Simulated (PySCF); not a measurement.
# H2Se (SMILES [SeH2]): levels of theory compared

Aim: a comparison of 6 runs (HF/STO-3G, HF/3-21G, B3LYP/6-31G*, wB97M-V/def2-TZVPPD, wB97X/def2-TZVPPD, SCS-MP2/def2-TZVPPD) of H2Se. Input form: a Python script.

Program for the calculation: PySCF 2.14.0.

1 further run of the same task is left out (set aside as unsound or not needed).

### Step 1. The molecule

The species is H2Se (3 atoms), meant as a singlet with charge 0. As SMILES, `[SeH2]`. The coordinates come from a PBE0-D4/def2-TZVP relaxation.

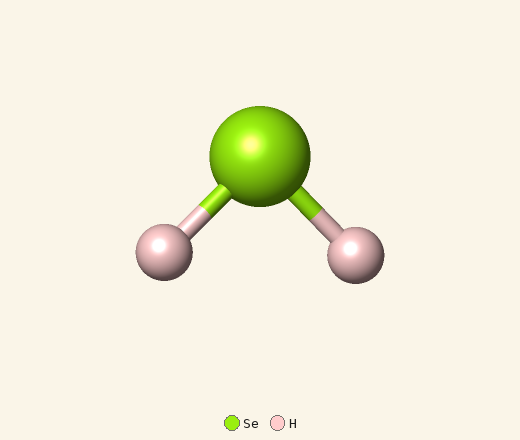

Viewed from a chosen angle; selenium green, hydrogen pink.

### Step 2. The energy at HF/STO-3G (run 1)

calc.py

```python
# [SeH2]
from pyscf import gto

mol = gto.M(
    atom='''
Se   0.560660  -0.274700   0.280190
H    0.045430   1.091880   0.143880
H   -0.606090  -0.817190  -0.424060
''',
    max_memory=1860,
    spin=0,
    charge=0,
    basis='sto-3g',
    verbose=3,
)

mf = mol.RHF()
mf.conv_tol = 1e-10
mf.kernel()
if not mf.converged:
    mf = mf.newton().run(mf.mo_coeff, mf.mo_occ)

e_tot = mf.e_tot
print('E = %.10f Eh' % e_tot)
```

Started as:

```bash
$ OMP_NUM_THREADS=1 python calc.py
```

What it wrote:

```text
converged SCF energy = -2374.691584975
E = -2374.6915849750 Eh
```

It took 0.8 s on 1 thread of Arm Neoverse V1, shared host; peak memory 0.12 GiB.

### Step 3. The energy at HF/3-21G (run 2)

input.py

```python
# [SeH2]
from pyscf import gto, scf

molecule = gto.M(
    atom='Se 0.560660 -0.274700 0.280190; H 0.045430 1.091880 0.143880; H -0.606090 -0.817190 -0.424060',
    max_memory=1860,
    charge=0,
    basis='3-21g',
    verbose=3,
)

myscf = scf.RHF(molecule)
myscf.conv_tol = 1e-10
myscf.kernel()
if not myscf.converged:
    myscf = myscf.newton().run(myscf.mo_coeff, myscf.mo_occ)

e_tot = myscf.e_tot
print(f'total energy: {e_tot:.8f} hartree')
```

Started as:

```bash
$ OMP_NUM_THREADS=1 python input.py
```

What it wrote:

```text
converged SCF energy = -2389.61226135623
total energy: -2389.61226136 hartree
```

Run time: 0.66 s. Hardware: 1 thread of Arm Neoverse V1, shared host; peak memory 0.099 GiB.

Runs 3 to 4 aren't shown in full; the table further down has their settings and results.

### Step 4. A single-point energy at wB97X/def2-TZVPPD (run 5)

calc.py

```python
# [SeH2]
from pyscf import gto, dft

mol = gto.M(
    atom='''
Se   0.560660  -0.274700   0.280190
H    0.045430   1.091880   0.143880
H   -0.606090  -0.817190  -0.424060
''',
    charge=0,
    basis='def2-tzvppd',
    max_memory=1860,
    verbose=3,
)

mf = dft.RKS(mol)
mf.xc = 'wb97x'
mf.conv_tol = 1e-10
mf.grids.level = 5
mf.kernel()
if not mf.converged:
    mf = mf.newton().run(mf.mo_coeff, mf.mo_occ)

energy = mf.e_tot
print('E = %.10f Eh' % energy)
```

Started as:

```bash
$ OMP_NUM_THREADS=1 python calc.py
```

What it wrote:

```text
converged SCF energy = -2402.78437565218
E = -2402.7843756522 Eh
```

It took 12 s on 1 thread of Arm Neoverse V1, shared host; peak memory 0.42 GiB.

### Step 5. The energy at SCS-MP2/def2-TZVPPD (run 6)

job.py

```python
from pyscf import gto, scf, mp

molecule = gto.M(
    atom=[
    ('Se', (0.560660, -0.274700, 0.280190)),
    ('H', (0.045430, 1.091880, 0.143880)),
    ('H', (-0.606090, -0.817190, -0.424060)),
],
    max_memory=1860,
    charge=0,
    basis='def2-tzvppd',
    verbose=3,
)

myscf = scf.RHF(molecule)
myscf.conv_tol = 1e-10
myscf.kernel()
if not myscf.converged:
    myscf = myscf.newton().run(myscf.mo_coeff, myscf.mo_occ)

pt = mp.MP2(myscf, frozen=9).run()
e_tot = myscf.e_tot + 1.2 * pt.e_corr_os + pt.e_corr_ss / 3
print('E = %.10f Eh' % e_tot)
```

Started as:

```bash
$ OMP_NUM_THREADS=1 python job.py
```

What it wrote:

```text
converged SCF energy = -2401.004857641
E(RMP2) = -2401.29346452141  E_corr = -0.288606880412031
E(SCS-RMP2) = -2401.28230604993  E_corr = -0.277448408936861
E = -2401.2823060499 Eh
```

Run time: 2.1 s. Hardware: 1 thread of Arm Neoverse V1, shared host; peak memory 0.2 GiB.

### Step 6. All runs side by side

```
run                               level  integration grid  nlc grid   energy (Eh)  dipole moment (D) of the reference  HOMO energy (eV)  LUMO energy (eV)  wall time
  1                           HF/STO-3G                 –         –  -2374.691585                                1.45             -7.55             10.15      0.8 s
  2                            HF/3-21G                 –         –  -2389.612261                                1.15             -9.69              4.15     0.66 s
  3  B3LYP/6-31G* (spherical functions)                 5         –  -2402.482052                                1.01             -6.72              0.06      2.6 s
  4                 wB97M-V/def2-TZVPPD                 5         1  -2402.605992                                0.70             -9.36              0.91       25 s
  5                   wB97X/def2-TZVPPD                 5         –  -2402.784376                                0.74             -9.47              1.60       12 s
  6                 SCS-MP2/def2-TZVPPD                 –         –  -2401.282306                                0.79             -9.80              1.73      2.1 s
```

### Step 7. Outcome

| quantity | value |
| --- | --- |
| run 6: total energy | -2401.28231 Eh |
| run 6: dipole moment (Hartree–Fock density) | 0.79 D |
| run 6: HOMO energy (Hartree–Fock orbitals) | -9.80 eV |
| run 6: LUMO energy (Hartree–Fock orbitals) | 1.73 eV |
| run 6: HOMO–LUMO gap (Hartree–Fock orbitals) | 11.53 eV |
| run 6: correlation energy (9 core orbitals frozen) | -277.4 mEh |

Over runs 1, 2, 3, 4, 5 the dipole moment (its size) runs from 0.70 D (wB97M-V/def2-TZVPPD) to 1.45 D (HF/STO-3G). The two ends differ in method and basis. Over runs 1, 2, 3, 4, 5 the HOMO–LUMO gap runs from 6.78 eV (B3LYP/6-31G*) to 17.70 eV (HF/STO-3G). Totals of different functionals can't be ranked against each other. In run 1 the basis is minimal, so the values are rough. All runs together took 44 s, the longest 25 s.
